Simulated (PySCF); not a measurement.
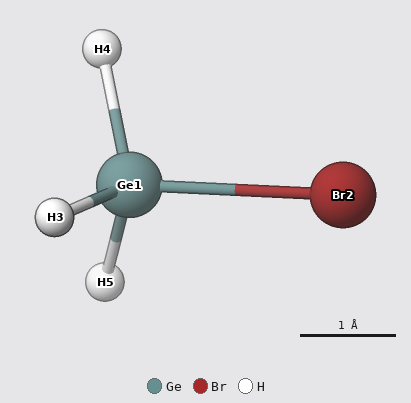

Fig. 1: The input geometry of run A (ball-and-stick view, seen at a tilt; atoms are numbered from 1 in the order of the input). Sticks mark near contacts. Bond lengths as drawn: Br–Ge 2.31 Å and Ge–H 1.53 Å.

# What a change does: excited-state calculation on GeH3Br

System: GeH3Br.
Method of run A: TDDFT PBE0/aug-cc-pVTZ, vertical, gas phase, core orbitals frozen in the response (PySCF 2.14.0).

The geometry comes from this level: PBE0-D3(BJ)/def2-SVP. Text and figures count atoms from 1; the logs count them from 0 in places.

**The input, run A**
```
{"job": {"kind": "uv", "xc": "PBE0", "basis": "aug-cc-pVTZ"}, "charge": 0, "multiplicity": 1}
Ge     0.124360     0.170165    -0.052874
Br     2.432269     0.225429     0.080510
H     -0.392962    -0.486680     1.233426
H     -0.360132     1.620734    -0.176425
H     -0.245309    -0.654874    -1.292603
```

The first line tells a small driver script what to run in PySCF; the rest is the geometry in Å.

Launched with:
```bash
OMP_NUM_THREADS=1 python <driver script> task.json out
```

Hardware: 1 CPU thread, shared host.

**Output (run A)**
```
coarse grid: 22168 points
cycle   1  E = -4652.4864021103  dE = -1.653e+00  |g| = 4.879e-01  |ddm| = 4.416e+00
cycle   2  E = -4652.4792105180  dE =  7.192e-03  |g| = 5.049e-01  |ddm| = 1.205e+00
cycle   3  E = -4652.5152795637  dE = -3.607e-02  |g| = 6.083e-02  |ddm| = 6.280e-01
cycle   4  E = -4652.5158495042  dE = -5.699e-04  |g| = 8.781e-03  |ddm| = 6.703e-02
cycle   5  E = -4652.5158674837  dE = -1.798e-05  |g| = 2.924e-03  |ddm| = 1.754e-02
cycle   6  E = -4652.5158702980  dE = -2.814e-06  |g| = 2.636e-04  |ddm| = 5.568e-03
final grid: 42232 points
cycle   7  E = -4652.5158268108  dE = -1.368e-08  |g| = 2.555e-04  |ddm| = 2.422e-03
cycle   8  E = -4652.5158268113  dE = -4.447e-10  |g| = 2.793e-04  |ddm| = 6.939e-04
cycle   9  E = -4652.5158268274  dE = -1.610e-08  |g| = 2.350e-05  |ddm| = 3.219e-04
cycle  10  E = -4652.5158268275  dE = -1.282e-10  |g| = 4.888e-06  |ddm| = 3.362e-05
converged SCF energy = -4652.5158268275

Static polarisability (au): isotropic 54.912, principal 48.797 48.808 67.131

Singlet excitations
state   eV       nm        f      main configurations
  1   5.9708    207.7   0.01746   H->L 0.97
  2   5.9720    207.6   0.01750   H-1->L 0.97
  3   6.9544    178.3   0.00193   H->L+1 0.97
  4   6.9554    178.3   0.00194   H-1->L+1 0.97
  5   7.7490    160.0   0.00000   H-1->L+2 0.34, H->L+3 0.33
  6   7.8344    158.3   0.00921   H->L+2 0.32, H-1->L+3 0.25, H-2->L 0.21
  7   7.8595    157.8   0.00120   H->L+3 0.21, H-1->L+2 0.20, H-1->L+3 0.16
  8   7.8597    157.7   0.00122   H-1->L+3 0.23, H->L+2 0.19, H->L+3 0.14
  9   8.1598    151.9   0.00698   H->L+5 0.18, H-1->L+4 0.17, H->L+4 0.14
 10   8.1602    151.9   0.00711   H->L+4 0.19, H-1->L+5 0.17, H->L+5 0.16

Triplet excitations (Tamm-Dancoff, eV): 5.5293 5.5300 6.7778 6.7789
```

For run B the input was changed thus:
```diff
-"basis": "aug-cc-pVTZ"
+"basis": "aug-cc-pVDZ"
```

What does this change do to the results?

The total energy of run B is 90.5 kcal/mol higher, which measures the change of settings and not a stability. The dipole moment goes from 1.90 to 1.95 D. The lowest excitation goes from 5.97 to 5.93 eV. The strongest computed line goes from 5.97 to 5.93 eV (the strongest in each run, whichever transition that is). The SCF takes 9 iterations against 10. The basis functions go from 187 to 99.

**Output (run B)**
```
coarse grid: 22168 points
cycle   1  E = -4652.3555334587  dE = -1.636e+00  |g| = 2.332e-01  |ddm| = 3.857e+00
cycle   2  E = -4652.3518378595  dE =  3.696e-03  |g| = 2.525e-01  |ddm| = 1.353e+00
cycle   3  E = -4652.3715389177  dE = -1.970e-02  |g| = 2.211e-02  |ddm| = 6.905e-01
cycle   4  E = -4652.3716679014  dE = -1.290e-04  |g| = 4.176e-03  |ddm| = 5.811e-02
cycle   5  E = -4652.3716729711  dE = -5.070e-06  |g| = 5.597e-04  |ddm| = 1.364e-02
final grid: 42232 points
cycle   6  E = -4652.3716482923  dE = -1.725e-08  |g| = 5.668e-04  |ddm| = 3.682e-03
cycle   7  E = -4652.3716482668  dE =  2.556e-08  |g| = 6.427e-04  |ddm| = 2.903e-03
cycle   8  E = -4652.3716484042  dE = -1.375e-07  |g| = 4.217e-05  |ddm| = 1.583e-03
cycle   9  E = -4652.3716484046  dE = -3.965e-10  |g| = 3.713e-06  |ddm| = 1.292e-04
converged SCF energy = -4652.3716484046

Static polarisability (au): isotropic 53.784, principal 47.532 47.543 66.278

Singlet excitations
state   eV       nm        f      main configurations
  1   5.9334    209.0   0.01771   H->L 0.97
  2   5.9346    208.9   0.01775   H-1->L 0.97
  3   6.9567    178.2   0.00180   H->L+1 0.98
  4   6.9578    178.2   0.00182   H-1->L+1 0.98
  5   7.7936    159.1   0.00000   H-1->L+2 0.40, H->L+3 0.39
  6   7.8746    157.4   0.01518   H->L+2 0.37, H-1->L+3 0.28, H-2->L 0.22
  7   7.9001    156.9   0.00148   H->L+3 0.25, H-1->L+2 0.24, H-1->L+3 0.20
  8   7.9002    156.9   0.00148   H-1->L+3 0.27, H->L+2 0.23, H->L+3 0.17
  9   8.1958    151.3   0.00735   H-3->L 0.90
 10   8.1986    151.2   0.00745   H-4->L 0.90

Triplet excitations (Tamm-Dancoff, eV): 5.4862 5.4870 6.7787 6.7799
```

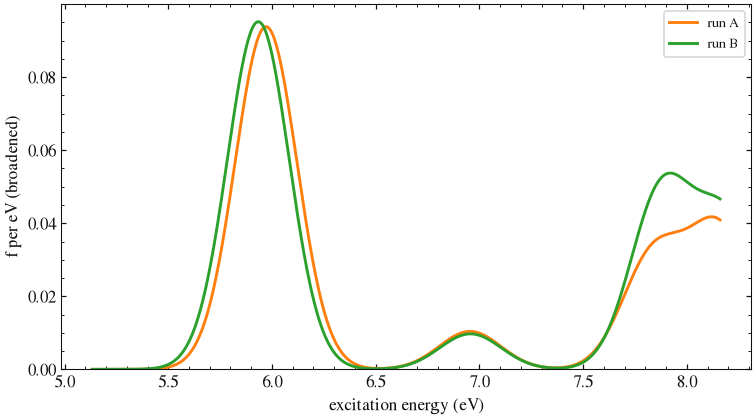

Fig. 2: Absorption of the two runs from their computed states, each broadened by a Gaussian of 0.35 eV full width; the range ends where the shorter list of states ends.

**The two runs side by side**

```csv
quantity,run A,run B
outcome,converged,converged
total energy (hartree),−4652.515827,−4652.371648
HOMO (eV),−8.28,−8.27
LUMO (eV),−0.93,−0.97
dipole moment (D),1.90,1.95
lowest excitation (eV),5.97,5.93
SCF iterations,10,9
strongest computed line (eV),5.97,5.93
basis functions,187,99
wall time (shared host),17 s,6.9 s
```

For both runs: Spin–orbit coupling is left out, which matters for the heavy atoms.

Hardware used for the timed runs behind this: one thread of Intel Xeon Platinum 8259CL. The machines were shared with other jobs.
